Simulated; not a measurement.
**CH3AlClN···NH3: density, localisation and related maps**

Input

```
crystal:
  periodic: [false, false, false]
  atoms:
    - { symbol: Al, position_ang: [-0.1835, -0.1106, 1.46] }
    - { symbol: "N", position_ang: [1.6959, -0.9438, 0.5743] }
    - { symbol: "N", position_ang: [-0.4516, 0.2056, -0.2151] }
    - { symbol: C, position_ang: [-1.2612, 0.8081, -1.2395] }
    - { symbol: H, position_ang: [0.7692, -0.3589, -0.206] }
    - { symbol: Cl, position_ang: [-0.5242, -0.147, 3.4549] }
    - { symbol: H, position_ang: [1.8229, -1.8975, 0.272] }
    - { symbol: H, position_ang: [2.5681, -0.4452, 0.4972] }
    - { symbol: H, position_ang: [-2.3229, 0.8372, -0.9746] }
    - { symbol: H, position_ang: [-0.9422, 1.8346, -1.4639] }
    - { symbol: H, position_ang: [-1.1706, 0.2176, -2.1594] }
basis:
  gaussian: { orbitals: def2-SVP }
hamiltonian:
  xc: pbe0
  dispersion: d4
relax:
  f_tol: 0.15
  max_steps: 25
  restrain:
    - { distance: [4, 1], at: 1.02, k: 30.0 }
    - { distance: [0, 1], at: 3.22, k: 30.0 }
    - { distance: [4, 2], at: 2.32, k: 30.0 }
output:
  orbitals: {}
```

Run with:

```sh
dft run input.yaml --threads 2 --pin off --max-ram 3072MiB --backend cpu --events-out ev --progress --plain --runs-dir out
```

The fields are those of the run's last geometry, not of the input's.

Not at a stationary point (largest force 0.6 eV/Å).

Theory: RKS PBE0-D4/def2-SVP.

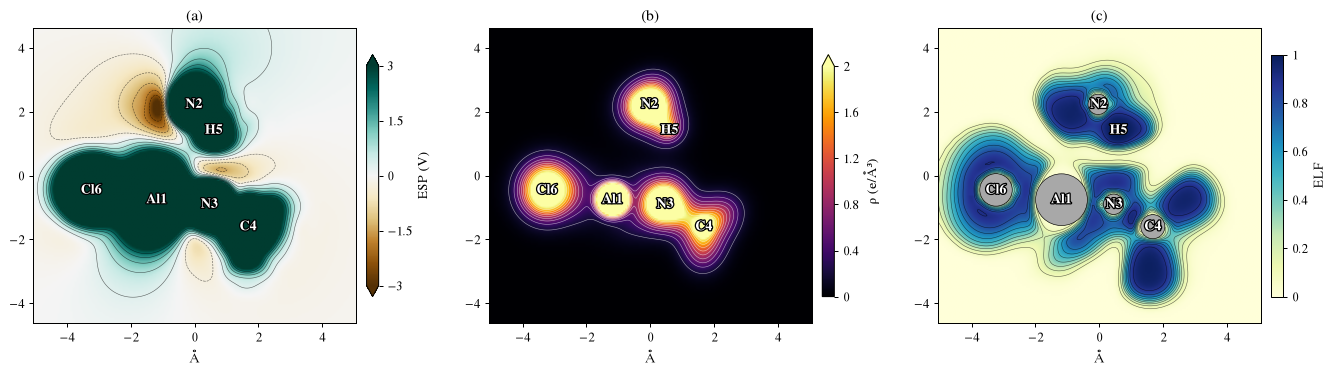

Figure 1. (a) electrostatic potential; (b) total electron density; (c) electron localisation function on the plane of atoms Al1, N3 and C4. Grey discs cover the atomic cores in the ELF map.

Read the bonding off the picture.

- The plane passes through Al, N, C, H and Cl nuclei.
- N3···H5 (2.32 Å): the density falls to about 0.11 e/Å³ on the way; the ELF dips to about 0.10 between them: by its geometry a hydrogen bond between the two molecules, with no shared pair.
- C–N (1.41 Å): ρ at the midpoint is about 2 e/Å³; the ELF peaks at about 0.95 between the atoms: localised, covalent bonding.
- Al–N (1.64 Å): ρ is about 0.97 e/Å³ halfway; the ELF peaks at about 0.80 in the valence shell of N, 0.6 Å from its nucleus, and is about 0.35 at the midpoint.
- Al–Cl (2.08 Å): ρ at the midpoint is about 0.73 e/Å³; the ELF peaks at about 0.85 in the valence shell of Cl, 1.0 Å from its nucleus, and is about 0.80 at the midpoint.
- N–H (1.02 Å): the density is about 2.8 e/Å³ at the midpoint; the ELF climbs to about 1 towards the hydrogen, as it does in any bond to H (an ordinary covalent bond to hydrogen).
- The ELF also peaks beside Cl6, away from the bonds: lone-pair regions.
- Outside the dense part of the complex the potential is most negative (−3.1 V) near N2.

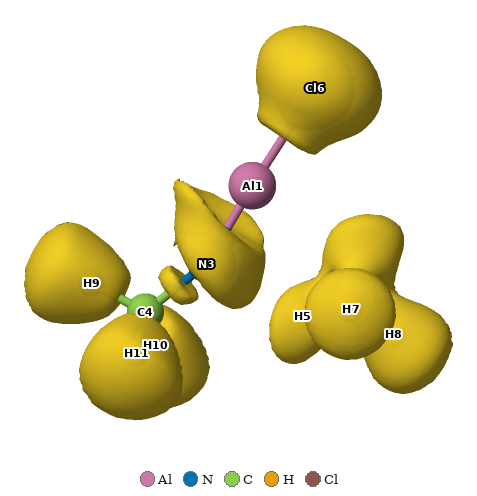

Figure 2. Isosurface of the electron localisation function at 0.8 (yellow), seen at a tilt. Core shells and regions of very low density are left out.

Identify the bonds, lone pairs and shells in this picture.

At this value the surface marks out one region between bonded C–N atoms (shared pairs), three regions around hydrogen nuclei, one lobe of the valence shell of N pointing towards Al, one region on Cl in which the atom's valence shell and bonds are merged and one joined region spread over several atoms (H, N), in which their bonds and any lone pairs are merged.

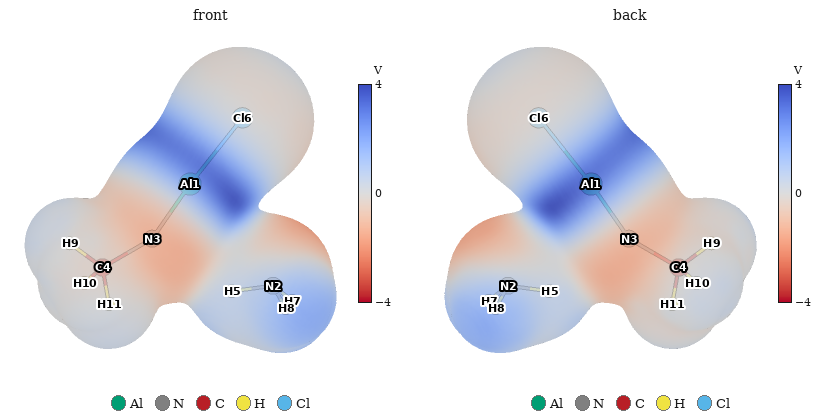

Figure 3. The molecular electrostatic potential painted on the density surface at 0.004 e/bohr³, seen from the front and from behind; red is negative and blue positive.

Which sites attract a positive test charge, and which a negative one?

A positive charge is drawn to the negative regions and a negative charge to the positive ones. The most negative region (about −1.6 V, or −37 kcal/mol for a unit charge) lies over N2, the most positive (about +3.8 V, or +88 kcal/mol for a unit charge) over Al1. Cl6 shows a σ-hole: about +0.3 V at the tip opposite its bond, against about −0.2 V on its flanks. N2 is a likely acceptor of a hydrogen bond.

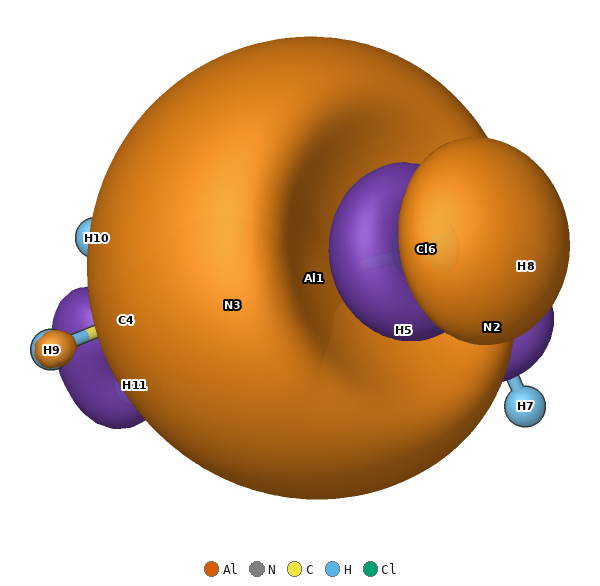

Figure 4. One frontier orbital at ±0.05 Å⁻³ᐟ² (orange and purple are the two phases), seen from one side.

Which orbital is it: HOMO or LUMO?

The LUMO, at −1.68 eV. By Hirshfeld shares it lies mainly on Al1 (about 60 %), Cl6 (about 20 %) and N3 (about 10 %).

The PBE0-D4/def2-SVP relaxation behind this (11 atoms in its input) took 15 s of wall time on 2 threads of Intel Xeon 6975P-C (Granite Rapids), with a peak memory of 0.27 GiB. The host was shared, and the program was a development build.
